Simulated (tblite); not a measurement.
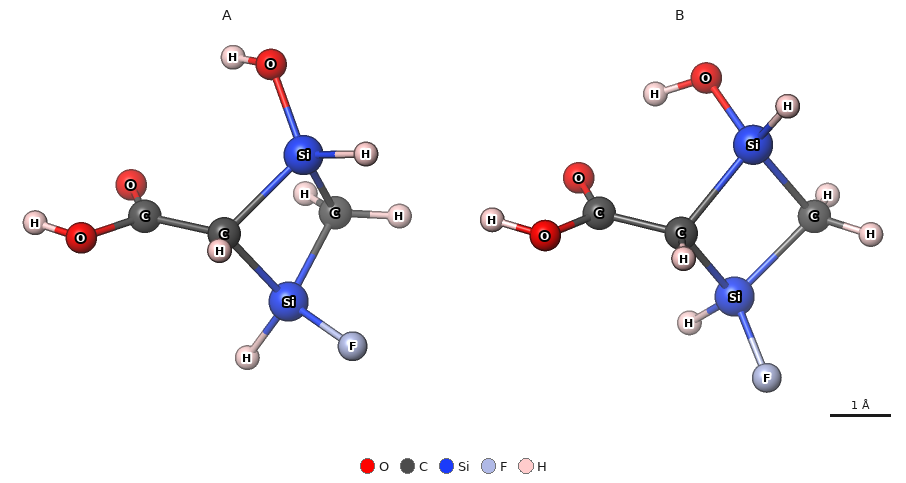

Two geometries of C$_{3}$H$_{7}$FO$_{3}$Si$_{2}$, drawn at one scale. One is the start of a relaxation, the other its converged end. A ball-and-stick model, seen at a tilt.

Level of theory: GFN2-xTB geometry optimisation, gas phase (tblite). 

Which one is relaxed?

Answer. Structure B is the relaxed one. After 126 geometry steps the energy has fallen by 12.1 kcal/mol. An H atom moves most after the best rigid fit: 1.18 Å. By element the largest moves are H 1.18 Å, F 1.05 Å, O 0.79 Å, C 0.54 Å, Si 0.42 Å. Near-neighbour distances that change, for instance: C–C 1.520 → 1.455 Å, C–Si 1.906 → 1.952 Å, C–Si 1.878 → 1.922 Å, O–Si 1.643 → 1.613 Å. Among the angles between lasting bonds that change: C–Si–H 112.4° → 121.2°, C–Si–O 116.2° → 109.4°, F–Si–H 111.5° → 104.7°. Groups turn about O–Si by about 40°, C–Si by about 40°, C–Si by about 35°.

Timing: the GFN2-xTB geometry optimisation behind this (16 atoms in its input) took 1.1 s of wall time on one thread of Arm Neoverse V1, with a peak memory of 0.18 GiB. The host was shared with other jobs, which can slow a run.
